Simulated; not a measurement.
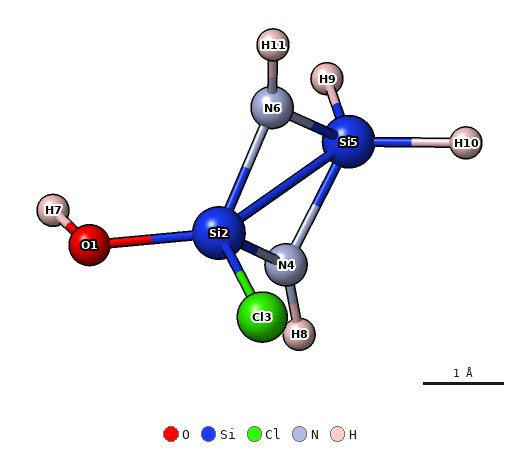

*The structure as given in the input (ball-and-stick view, seen at a tilt; atoms are numbered from 1 in the order of the input).*

## Si2N2H5ClO: single-point calculation

Si2N2H5ClO, set up with RKS B97M-V/cc-pVTZ-DK.

The geometry comes from this level: PBE0-D4/def2-TZVP.

Input file:
```yaml
crystal:
  periodic: [false, false, false]
  atoms:
    - {symbol: O, position_ang: [-0.251583, 1.693520, 1.654919]}
    - {symbol: Si, position_ang: [-0.071203, 0.215128, 0.994220]}
    - {symbol: Cl, position_ang: [-0.033674, -0.992244, 2.642713]}
    - {symbol: N, position_ang: [-1.155098, -0.257460, -0.248439]}
    - {symbol: Si, position_ang: [0.130405, -0.628475, -1.351343]}
    - {symbol: N, position_ang: [1.201858, -0.022275, -0.130448]}
    - {symbol: H, position_ang: [-0.293764, 2.419371, 1.028404]}
    - {symbol: H, position_ang: [-2.132982, -0.473564, -0.244498]}
    - {symbol: H, position_ang: [0.117187, 0.144787, -2.621626]}
    - {symbol: H, position_ang: [0.290547, -2.066844, -1.692880]}
    - {symbol: H, position_ang: [2.198309, -0.031952, -0.031012]}
basis:
  gaussian: {orbitals: cc-pVTZ-DK}
hamiltonian: {xc: {name: B97M-V}, pseudopotentials: {relativity: scalar}}
kpoints: {mp_grid: {grid: [2, 2, 2]}}
output: {forces: true}
```

Command:
```bash
dft run in.yaml --threads 4 --pin off --events-out ev --progress --plain --max-ram 10444MiB
```

The program's output:
```
Error: invalid value for `basis.gaussian`: such a run doesn't read kpoints; remove what it names
```

Outcome:

- outcome: refused by the program
- hardware: 4 threads of Intel Xeon @ 2.30GHz, 23 GiB of memory available, shared host

What went wrong:

This input holds a deliberate fault: key. The program refused the input: “invalid value for `basis.gaussian`: such a run doesn't read kpoints; remove what it names”

Cost: the run behind this (11 atoms in its input) lasted 0.05 s of wall time on 4 threads of Intel Xeon 6985P-C. The machine was shared with other jobs. The program was a development build.
